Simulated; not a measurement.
# Bands of 1T-BiTeBr monolayer along high-symmetry lines

1T-BiTeBr monolayer; a = 4.211 Å in the plane. The bands below were taken from an LDA calculation by the program (a plane-wave cutoff of 420 eV and 12 × 12 × 1 k-points). Zero is the top of the valence band.

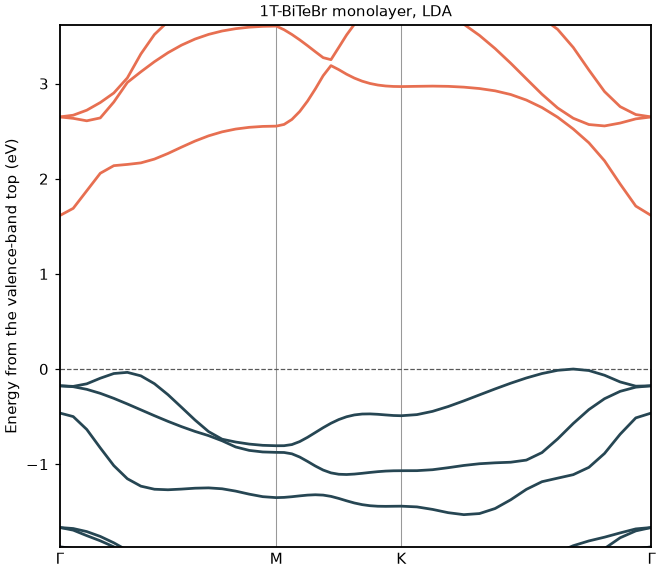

**Where on the path does the valence band peak?** Between Γ and K (about 31 % of the way from Γ).

**Where is the bottom of the conduction band?** At Γ.

**Is the gap on this path direct, and how large is it?** Indirect, 1.61 eV; the smallest vertical gap is 1.79 eV.

LDA as a rule gives too small a gap, so the measured one is probably larger. Spin–orbit coupling is left out.

Measured cost: 9.1 s on 4 threads of Intel Xeon Platinum 8488C (Sapphire Rapids), shared host (SCF, bands and DOS, LDA, BiTeBr, 3 atoms, k-mesh 12×12×1, cutoff 420 eV).
